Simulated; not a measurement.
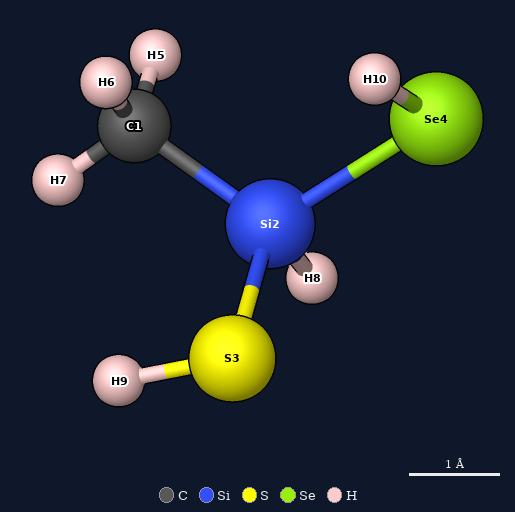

This is the input geometry for a relaxation of CH₆SSeSi. The picture is a ball-and-stick view, seen from a free direction.

The start comes from PBE-D4/def2-SVP.

Level of theory: RKS PBE0-D4/def2-TZVP.

The input:
```yaml
crystal:
  periodic: [false, false, false]
  atoms:
    - {symbol: C, position_ang: [-1.237416, 0.293420, -0.204725]}
    - {symbol: Si, position_ang: [0.421764, -0.596825, -0.135050]}
    - {symbol: S, position_ang: [1.339450, -0.332773, 1.812501]}
    - {symbol: Se, position_ang: [1.932748, 0.157077, -1.693201]}
    - {symbol: H, position_ang: [-1.682545, 0.187607, -1.214811]}
    - {symbol: H, position_ang: [-1.110732, 1.371544, 0.017312]}
    - {symbol: H, position_ang: [-1.943707, -0.135905, 0.536187]}
    - {symbol: H, position_ang: [0.256264, -2.046467, -0.501620]}
    - {symbol: H, position_ang: [0.166874, -0.473869, 2.497501]}
    - {symbol: H, position_ang: [1.940501, 1.524990, -1.111294]}
basis:
  gaussian: {orbitals: def2-TZVP}
hamiltonian: {xc: pbe0, dispersion: d4}
relax: {f_tol: 0.005, max_steps: 150}
```

Launched with:
```bash
dft run in.yaml --threads 4 --pin off --events-out ev --progress --plain --max-ram 10444MiB
```

> What does the optimiser find from here?

Over 8 geometry steps the energy falls by 0.040 eV. Largest force component: 0.6 eV/Å at the start, 0.0013 eV/Å at the end. H9 moves most after the best rigid fit: 0.048 Å. By element the largest moves are H 0.048 Å, Se 0.033 Å, S 0.026 Å, Si 0.016 Å, C 0.015 Å. Some distances before and after: Si2–S3 2.169 → 2.140 Å, Si2–Se4 2.298 → 2.275 Å, C1–Si2 1.884 → 1.862 Å, S3–H9 1.365 → 1.346 Å.

History of the run:

| step | E − E(0), eV | largest force component, eV/Å |
| --- | --- | --- |
| 0 | 0.0000 | 0.5964 |
| 1 | -0.0363 | 0.2282 |
| 2 | -0.0381 | 0.0882 |
| 3 | -0.0401 | 0.0228 |
| 4 | -0.0402 | 0.0068 |
| 5 | -0.0402 | 0.0063 |
| 6 | -0.0402 | 0.0048 |
| 7 | -0.0402 | 0.0024 |
| 8 | -0.0402 | 0.0013 |

The structure at the end:

```xyz
10

C    -1.2230    0.2975   -0.2074
Si    0.4144   -0.5851   -0.1269
S     1.3192   -0.3330    1.7961
Se    1.9211    0.1562   -1.6619
H    -1.6632    0.1761   -1.1998
H    -1.0968    1.3633   -0.0078
H    -1.9166   -0.1126    0.5318
H     0.2524   -2.0205   -0.4735
H     0.1735   -0.5172    2.4774
H     1.9023    1.5242   -1.1252
```

Run time: the PBE0-D4/def2-TZVP relaxation behind this (10 atoms in its input) took 40 s of wall time on 4 threads of Arm Neoverse V1. The host was shared with other jobs. The program was a development build.
